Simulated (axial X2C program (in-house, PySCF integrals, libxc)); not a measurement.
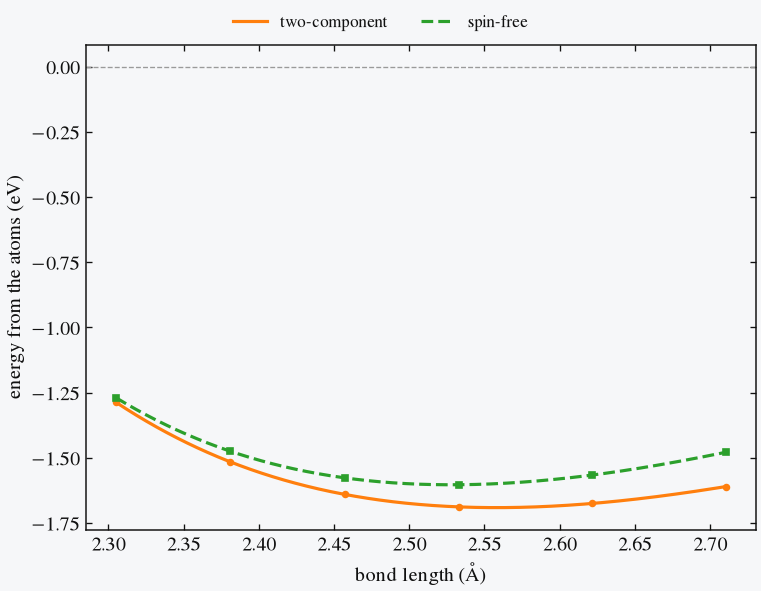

Energy from the atoms of AtS⁻ without and with spin-orbit coupling, each for the lowest determinant of its search; each curve counts from its own atoms. Two-component run: Diatomic molecule, all-electron two-component X2C with atomic mean field, collinear spin, one determinant with the occupation by ω held, energies from the lowest atomic determinants, closed shells restricted. Computed with an in-house axial X2C program; basis dyall-acv3z and dyall-av3z; with the Gaunt term; method CCSD(T); correlated electrons 14; virtual cutoff 25 Eh; natural virtual spinors 90; charged fragment At-; Ω = 0. The other run uses one-electron spin-free X2C with complex orbitals, without the two-electron relativistic terms, so the difference isn't spin-orbit coupling alone; closed shells. Splines pass through the computed points, which are marked.

> Order the curves at 2.71 Å, where they differ most.

two-component −1.61, spin-free −1.48 eV, from lowest to highest.

> Where is the minimum of each curve?

two-component: near 2.56 Å, −1.69 eV; spin-free: near 2.53 Å, −1.60 eV (from the spline).

> Give the values at the computed points.

In eV:
| bond length (Å) | two-component | spin-free |
| --- | --- | --- |
| 2.31 | −1.29 | −1.27 |
| 2.38 | −1.52 | −1.47 |
| 2.46 | −1.64 | −1.58 |
| 2.53 | −1.69 | −1.60 |
| 2.62 | −1.68 | −1.57 |
| 2.71 | −1.61 | −1.48 |

Timing: of two timed runs behind this (inputs of 2 atoms), the shorter took 29 s of wall time and the longer 40 s, on one thread of AMD EPYC 7B13 (Zen 3). The hosts were shared, so the times are rough.
